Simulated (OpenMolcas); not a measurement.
**C2H5GeN (SMILES C1=[N][GeH2][CH2]1): a chain of runs**

Wanted: a single-point energy (HF/ANO-R0), then the energy (CASSCF(2,2)/ANO-R1), then an energy scan (CASPT2(2,2)/ANO-R1), then an energy scan (SC-NEVPT2(2,2)/ANO-R1), then an energy scan (MC-PDFT[tPBE](2,2)/ANO-R1) of C2H5GeN. 

The calculation is run with OpenMolcas 26.06.

## Step 1: The molecule

C2H5GeN has 9 atoms, charge 0, and is taken as a singlet. As SMILES, `C1=[N][GeH2][CH2]1`. Geometry: relaxed at PBE0-D4/def2-TZVP.

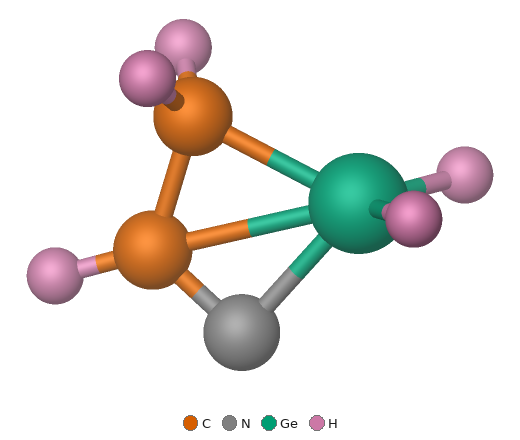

Viewed from a chosen angle; carbon orange, nitrogen grey, germanium teal, hydrogen pink.

## Step 2: A single-point energy at HF/ANO-R0 (sfX2C) (run 1)

Contents of struct.xyz:

```xyz
9

C     -0.186800    -0.549700    -1.075100
N      1.035900    -0.182500    -1.141500
Ge     0.903900     0.560600     0.613000
C     -0.885400    -0.197100     0.218500
H     -0.675600    -1.079500    -1.903400
H      1.056500     2.089100     0.684100
H      1.776000    -0.127000     1.676700
H     -1.720500     0.497400     0.107000
H     -1.215600    -1.057700     0.803700
```

Contents of step1.input:

```
&gateway
 coord = struct.xyz
 basis = ANO-R0
 group = NoSym

&seward

&scf
 prorbitals = 0

&localisation
 occupied
 freeze
 pipek-mezey

&localisation
 fileorb = $Project.LocOrb
 virtual
 pipek-mezey
```

Launch:

```sh
$ export MOLCAS_MEM=1860
$ pymolcas step1.input > step1.log
```

The log of the run (excerpt; [...] marks lines left out):

```text
--- Start Module: gateway ---
[...]
--- Stop Module: gateway /rc=_RC_ALL_IS_WELL_ ---
[...]
      Basis functions           38
[...]
       Convergence after  13 Iterations
[...]
::    Total SCF energy                              -2229.6225896892
[...]
      Total spin, S                                     0.0000000000
[...]
      Total electronic charge=   56.000000
      Total            charge=   -0.000000
[...]
      Dipole Moment (debye):
      Origin of the operator (angstrom)=    0.5786    0.2586    0.1747
                   X= -1.4877E+00               Y= -4.7478E-01               Z=  1.8040E-02           Total=  1.5617E+00
      Quadrupole Moment (debye*angstrom):
[...]
--- Start Module: localisation ---
[...]
--- Stop Module: localisation /rc=_RC_ALL_IS_WELL_ ---
--- Start Module: localisation ---
[...]
--- Stop Module: localisation /rc=_RC_ALL_IS_WELL_ ---
[...]
```

Run time: 7.5 s. Hardware: 1 thread of Intel Xeon Platinum 8259CL at 2.50GHz (Skylake/Cascade Lake), shared host; peak memory 0.42 GiB.

## Step 3: A single-point energy at CASSCF(2,2)/ANO-R1 (sfX2C, RICD fitting) (run 2)

struct.xyz is that of step 2.

Contents of step2.input:

```
&gateway
  coord
  struct.xyz
  basis
  ANO-R0
  group
  NoSym

&seward

&rasscf
  fileorb
  $CurrDir/step1.LocOrb
  alter
  2
  1 20 28
  1 29 34
  spin
  1
  nactel
  2 0 0
  inactive
  27
  ras2
  2
  orblisting
  Nothing
>>> COPY $Project.RunFile RUNFIL1
>>> COPY $Project.RasOrb INPORB

&gateway
  coord
  struct.xyz
  basis
  ANO-R1
  group
  NoSym
  ricd

&seward
>>> COPY $Project.RunFile RUNFIL2

&expbas

&rasscf
  fileorb
  $Project.ExpOrb
  spin
  1
  nactel
  2 0 0
  inactive
  27
  ras2
  2
  orblisting
  Nothing
```

Launch:

```sh
$ export MOLCAS_MEM=1860
$ pymolcas step2.input > step2.log
```

The log of the run (excerpt; [...] marks lines left out):

```text
--- Start Module: gateway ---
[...]
      Basis functions           38
[...]
      Number of active orbitals                  2
[...]
      Spin quantum number                      0.0
[...]
      Active orbitals                            2
[...]
      Number of CSFs                             3
[...]
      Number of root(s) required                 1
[...]
      Convergence after  9 iterations
[...]
      printout of CI-coefficients larger than  0.05 for root  1
      energy=   -2229.633234
      conf/sym  11     Coeff  Weight
             1  20   0.99580 0.99162
             3  02  -0.09153 0.00838
      Natural orbitals and occupation numbers for root  1
      sym 1:   1.983245   0.016755
      ************************************************************************************************************************
      *                                                    Final results                                                     *
[...]
::    RASSCF root number  1 Total energy:  -2229.63323378
[...]
      Basis functions          106
[...]
      Convergence after 14 iterations
[...]
::    RASSCF root number  1 Total energy:  -2230.30367812
[...]
      Total electronic charge=   56.000000
      Total            charge=   -0.000000
[...]
```

Run time: 32 s. Hardware: 1 thread of Intel Xeon Platinum 8259CL at 2.50GHz (Skylake/Cascade Lake), shared host; peak memory 0.42 GiB.

## Step 4: The energy along one coordinate at CASPT2(2,2)/ANO-R1 (sfX2C, RICD fitting, ipea shift 0.25 Eh, pt2 variant SS) (run 3)

Contents of step3.inp:

```
>>> EXPORT MOLCAS_PRINT=2
>>> COPY $CurrDir/step2.RasOrb $Project.RasOrb
>>> ForEach K in (1, 2, 3, 4, 5, 6, 7, 8, 9)

&gateway
 coord=$CurrDir/point$K.xyz
 basis=ANO-R1
 group=NoSym
 ricd

&seward

&rasscf
 fileorb=$Project.RasOrb
 spin=1
 nactel=2 0 0
 inactive=27
 ras2=2
 orblisting=Nothing

&caspt2
 imaginary=0.2
 frozen=12
>>> EndDo
```

Launch:

```sh
$ export MOLCAS_MEM=1860
$ pymolcas step3.inp > step3.log
```

The log of the run:

```text
--- Start Module: gateway ---

                                              &GATEWAY

                       available to each process: 1.9 GB of memory, 1 thread

++    Symmetry information:
      ---------------------

                    Character Table for C1

                             E
                    a        1  x, y, xy, Rz, z, xz, Ry, yz, Rx, I
--

++    Basis set information:
      ----------------------

      Basis set label: C.ANO-R...3S2P1D.

      Electronic valence basis set:
      ------------------
      Associated Effective Charge   6.000000 au
      Associated Actual Charge      6.000000 au
      Nuclear Model: Finite nucleus - Gaussian distribution
        Gaussian exponent, Xi/bohr**(-2):  6.80775E+08

      Shell  nPrim  nBasis  Cartesian Spherical Contaminant
         s      12       3        X
         p       7       2        X
         d       3       1                 X

      Basis set label: N.ANO-R...3S2P1D.

      Electronic valence basis set:
      ------------------
      Associated Effective Charge   7.000000 au
      Associated Actual Charge      7.000000 au
      Nuclear Model: Finite nucleus - Gaussian distribution
        Gaussian exponent, Xi/bohr**(-2):  6.28656E+08

      Shell  nPrim  nBasis  Cartesian Spherical Contaminant
         s      13       3        X
         p       8       2        X
         d       4       1                 X

      Basis set label: GE.ANO-R...5S4P3D1F.

      Electronic valence basis set:
      ------------------
      Associated Effective Charge  32.000000 au
      Associated Actual Charge     32.000000 au
      Nuclear Model: Finite nucleus - Gaussian distribution
        Gaussian exponent, Xi/bohr**(-2):  2.52356E+08

      Shell  nPrim  nBasis  Cartesian Spherical Contaminant
         s      20       5        X
         p      15       4        X
         d       9       3                 X
         f       6       1                 X

      Basis set label: C.ANO-R...3S2P1D.

      Electronic valence basis set:
      ------------------
      Associated Effective Charge   6.000000 au
      Associated Actual Charge      6.000000 au
      Nuclear Model: Finite nucleus - Gaussian distribution
        Gaussian exponent, Xi/bohr**(-2):  6.80775E+08

      Shell  nPrim  nBasis  Cartesian Spherical Contaminant
         s      12       3        X
         p       7       2        X
         d       3       1                 X

      Basis set label: H.ANO-R...2S1P.

      Electronic valence basis set:
      ------------------
      Associated Effective Charge   1.000000 au
      Associated Actual Charge      1.000000 au
      Nuclear Model: Finite nucleus - Gaussian distribution
        Gaussian exponent, Xi/bohr**(-2):  2.12482E+09

      Shell  nPrim  nBasis  Cartesian Spherical Contaminant
         s       7       2        X
         p       4       1        X
--

++    Molecular structure info:
      -------------------------

                    ************************************************
                    **** Cartesian Coordinates / bohr, angstrom ****
                    ************************************************

     Center  Label                x              y              z                     x              y              z
        1      C1              -0.445571      -1.139116      -2.188509             -0.235786      -0.602794      -1.158109
        2      N2               1.864997      -0.445208      -2.313987              0.986914      -0.235594      -1.224509
        3      GE3              1.615553       0.959047       1.001538              0.854914       0.507506       0.529991
[... 5 lines of this table left out ...]
        9      H9              -2.389721      -2.099096       1.361909             -1.264586      -1.110794       0.720691

                    ***************************************
                    *    InterNuclear Distances / bohr    *
                    ***************************************

               1 C1            2 N2            3 GE3           4 C4            5 H5            6 H6
    1 C1       0.000000
    2 N2       2.415777        0.000000
    3 GE3      4.339000        3.609274        0.000000
    4 C4       2.857032        4.448371        3.746872        0.000000
[... 4 lines of this table left out ...]
    9 H9       4.160138        5.860903        5.052161        2.063286        5.082533        7.338148

               7 H7            8 H8            9 H9
    7 H7       0.000000
    8 H8       7.338210        0.000000
    9 H9       6.146115        3.358533        0.000000

                    *******************************************
                    *    InterNuclear Distances / angstrom    *
                    *******************************************

               1 C1            2 N2            3 GE3           4 C4            5 H5            6 H6
    1 C1       0.000000
    2 N2       1.278374        0.000000
    3 GE3      2.296100        1.909946        0.000000
    4 C4       1.511876        2.353977        1.982759        0.000000
[... 4 lines of this table left out ...]
    9 H9       2.201450        3.101456        2.673489        1.091844        2.689561        3.883181

               7 H7            8 H8            9 H9
    7 H7       0.000000
    8 H8       3.883213        0.000000
    9 H9       3.252384        1.777259        0.000000

[... 160 lines left out ...]
      Convergence after 10 iterations
[... 12 lines left out ...]
      conf/sym  11     Coeff  Weight
[... 14 lines left out ...]
      RASSCF energy for state  1                  -2230.29342829
[... 42 lines left out ...]
      Dipole Moment (debye):
[... 117 lines left out ...]
      Imaginary shift                            0.20
[... 51 lines left out ...]
      Total energy:           -2231.2048532292
[... 321 lines left out ...]
                                         RASSCF iterations: Energy and convergence statistics
[... 22 lines left out ...]
      energy=   -2230.303678
[... 11 lines left out ...]
++    Final optimization conditions:
[... 17 lines left out ...]
      Von Neumann Entropy (Root   1) =  0.07140
[... 102 lines left out ...]
 ###    WARNING: User changed nr of frozen orbitals.                         ###
[... 89 lines left out ...]
      Reference energy:       -2230.3036777351
[... 256 lines left out ...]
      Nuclear repulsion energy =  261.46267014
[... 90 lines left out ...]
      printout of CI-coefficients larger than  0.05 for root  1
[... 9 lines left out ...]
      *                                                    Final results                                                     *
[... 19 lines left out ...]
::    RASSCF root number  1 Total energy:  -2230.29871976
[... 91 lines left out ...]
      Spin density orbitals for root   1 are written to the SPDORB.1 file
[... 99 lines left out ...]
  FINAL CASPT2 RESULT:
[... 30 lines left out ...]
::    CASPT2 Root  1     Total energy:  -2231.20948756
[... 315 lines left out ...]
      Note: transformation to natural orbitals
[... 8 lines left out ...]
      Natural orbitals and occupation numbers for root  1
[... 20 lines left out ...]
      Final state energy(ies):
[... 93 lines left out ...]
      Natural orbitals for root   1 are written to the RASORB.1 file
[... 72 lines left out ...]
 Compute H0 matrices for state    1
[... 34 lines left out ...]
      Reference weight:           0.81024
[... 326 lines left out ...]
      Convergence after 10 iterations
[... 12 lines left out ...]
      conf/sym  11     Coeff  Weight
[... 14 lines left out ...]
      RASSCF energy for state  1                  -2230.24461382
[... 42 lines left out ...]
      Dipole Moment (debye):
[... 115 lines left out ...]
      Imaginary shift                            0.20
[... 50 lines left out ...]
      Total energy:           -2231.1556191202
[... 317 lines left out ...]
                                         RASSCF iterations: Energy and convergence statistics
[... 22 lines left out ...]
      energy=   -2230.207265
[... 11 lines left out ...]
++    Final optimization conditions:
[... 17 lines left out ...]
      Von Neumann Entropy (Root   1) =  0.37554
[... 102 lines left out ...]
 ###    WARNING: User changed nr of frozen orbitals.                         ###
[... 88 lines left out ...]
      Reference energy:       -2230.2072647927
[... 252 lines left out ...]
      Nuclear repulsion energy =  258.24569108
[... 90 lines left out ...]
      printout of CI-coefficients larger than  0.05 for root  1
[... 9 lines left out ...]
      *                                                    Final results                                                     *
[... 19 lines left out ...]
::    RASSCF root number  1 Total energy:  -2230.17640527
[... 91 lines left out ...]
      Spin density orbitals for root   1 are written to the SPDORB.1 file
[... 97 lines left out ...]
  FINAL CASPT2 RESULT:
[... 30 lines left out ...]
::    CASPT2 Root  1     Total energy:  -2231.08859387
[... 311 lines left out ...]
      Note: transformation to natural orbitals
[... 8 lines left out ...]
      Natural orbitals and occupation numbers for root  1
[... 20 lines left out ...]
      Final state energy(ies):
[... 93 lines left out ...]
      Natural orbitals for root   1 are written to the RASORB.1 file
[... 72 lines left out ...]
 Compute H0 matrices for state    1
[... 33 lines left out ...]
      Reference weight:           0.80560
[... 326 lines left out ...]
      Convergence after 10 iterations
[... 12 lines left out ...]
      conf/sym  11     Coeff  Weight
[... 14 lines left out ...]
      RASSCF energy for state  1                  -2230.14613590
[... 42 lines left out ...]
      Dipole Moment (debye):
[... 43 lines left out ...]
      NBO located      0.998 non-bonded electrons on atom GE3
      NBO located      0.998 non-bonded electrons on atom GE3
      NBO located      0.999 non-bonded electrons on atom GE3
      NBO located      0.999 non-bonded electrons on atom GE3
      NBO located      1.000 non-bonded electrons on atom GE3
      NBO located      1.000 non-bonded electrons on atom GE3
      NBO located      1.000 non-bonded electrons on atom GE3
      NBO located      1.000 non-bonded electrons on atom GE3
      NBO located      1.000 non-bonded electrons on atom GE3
      NBO located      1.000 non-bonded electrons on atom GE3
      NBO located      0.998 non-bonded electrons on atom C4
      The remaining   13.870 electrons are to be considered as diffuse
--

--

      Average orbitals are written to the RASORB file
      Natural orbitals for root   1 are written to the RASORB.1 file
      Spin density orbitals for root   1 are written to the SPDORB.1 file

--- Stop Module: rasscf /rc=_RC_ALL_IS_WELL_ ---
--- Module rasscf spent 7 seconds ---

--- Start Module: caspt2 ---

                                              &CASPT2

                       available to each process: 1.9 GB of memory, 1 thread

 ###############################################################################
 ###    WARNING: User changed nr of frozen orbitals.                         ###
 ###############################################################################

++    Wave function specifications:
      -----------------------------

      Number of closed shell electrons          30
      Number of electrons in active shells       2
      Max number of holes in RAS1 space          0
      Max number of electrons in RAS3 space      0
      Number of inactive orbitals               15
      Number of active orbitals                  2
      Number of secondary orbitals              77
      Spin quantum number                      0.0
      State symmetry                             1
      Number of CSFs                             3
      Number of CASSCF root(s) available         1
      CASPT2 state passed to geometry opt.       1
      A file JOBMIX will be created
      This is a CASSCF or RASSCF reference function
--

++    Orbital specifications:
      -----------------------

      Symmetry species                           1
                                                 a
      Frozen orbitals                           12
      Inactive orbitals                         15
      Active orbitals                            2
      Secondary orbitals                        77
      Deleted orbitals                           0
      Number of basis functions                106
--

++    CASPT2 specifications:
      ----------------------

      Type of calculation                        SS-CASPT2
      Fock operator                              state-specific
      IPEA shift                                 0.25
      Real shift                                 0.00
      Imaginary shift                            0.20
      The input orbitals will be transformed to quasi-canonical
--

--------------------------------------------------------------------------------
 Estimated memory requirements:
  POLY3 :                   250070
  RHS:                     1006064
  SIGMA :                   970720
  PRPCTL:                        0
 Available workspace:    232482688

++ CASPT2 computation for group   1

********************************************************************************
 Multi-State initialization phase begins for group   1
--------------------------------------------------------------------------------
********************************************************************************
 Compute H0 matrices for state    1
--------------------------------------------------------------------------------
--------------------------------------------------------------------------------
 H0 matrices have been computed.

********************************************************************************
  CASPT2 EQUATION SOLUTION
--------------------------------------------------------------------------------

  Total nr of CASPT2 parameters:
   Before reduction:      902486
   After  reduction:      888037

 Variance of |WF0>:       6.5247865772

 The contributions to the second order correlation energy in atomic units.
-----------------------------------------------------------------------------------------------------------------------------
  IT.      VJTU        VJTI        ATVX        AIVX        VJAI        BVAT        BJAT        BJAI        TOTAL       RNORM
-----------------------------------------------------------------------------------------------------------------------------
   1    -0.000000   -0.000128   -0.000000   -0.007163   -0.026729   -0.000224   -0.042068   -0.828635   -0.904946    0.002151
   2    -0.000000   -0.000131   -0.000000   -0.007260   -0.026764   -0.000224   -0.042101   -0.828683   -0.905164    0.000320
   3    -0.000000   -0.000131   -0.000000   -0.007264   -0.026765   -0.000224   -0.042097   -0.828680   -0.905162    0.000035
   4    -0.000000   -0.000131   -0.000000   -0.007263   -0.026764   -0.000224   -0.042096   -0.828678   -0.905157    0.000004
-----------------------------------------------------------------------------------------------------------------------------

  FINAL CASPT2 RESULT:

      Reference energy:       -2230.1461359047
      E2 (Non-variational):      -0.9051572788
      Shift correction:          -0.0040419864
      E2 (Variational):          -0.9091992651
      Total energy:           -2231.0553351698
      Residual norm:              0.0000006656
      Reference weight:           0.80650

      Contributions to the CASPT2 correlation energy
      Active & Virtual Only:         -0.0002241100
      One Inactive Excited:          -0.0493594901
      Two Inactive Excited:          -0.8555736787

++ Denominators, etc.
--------------------------------------------------------------------------------------------------------------
 Report on small energy denominators, large coefficients, and large energy contributions.
CASE  SYMM ACTIVE-MIX  NON-ACTIVE INDICES          DENOMINATOR     RHS VALUE       COEFFICIENT     CONTRIBUTION
ATVX     1  Mu1.0001  Se1.030                       0.29634245      0.00000036     -0.00024457     -0.00000000
BJAIP    1  Se1.033 In1.026 Se1.033 In1.026         1.17579030      0.06077608     -0.05023605     -0.00305315
BJAIP    1  Se1.033 In1.026 Se1.034 In1.026         1.18385014      0.04100264     -0.03367391     -0.00138072
[... 6 lines of this table left out ...]
BJAIM    1  Se1.100 In1.015 Se1.103 In1.017        16.28183725     -0.34960797      0.02146902     -0.00750574
--

   (Skipping property calculation,
    use PROP keyword to activate)
--

  Total CASPT2 energies:
::    CASPT2 Root  1     Total energy:  -2231.05533517

  A NEW JOBIPH FILE NAMED 'JOBMIX' IS PREPARED.
********************************************************************************
--- Stop Module: caspt2 /rc=_RC_ALL_IS_WELL_ ---
--- Module caspt2 spent 3 seconds ---

>>> END FOREACH

.##################.
.# Happy landing! #.
.##################.

    Timing: Wall=201.42 User=187.04 System=14.19
```

It took 3.4 min on 1 thread of Intel Xeon Platinum 8259CL at 2.50GHz (Skylake/Cascade Lake), shared host; peak memory 0.16 GiB.

The scan, from its lowest point:

```
H5–C1 (Å)  energy (kJ/mol)
    0.988             25.9
    1.098              0.0
    1.208             13.7
    1.373             67.7
    1.592            155.1
    1.867            251.3
    2.196            331.1
    2.635            388.7
    3.294            418.4
```

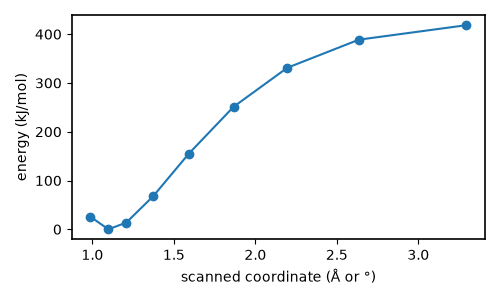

Energy along the scan.

(Part 1 of 3 ends here.)
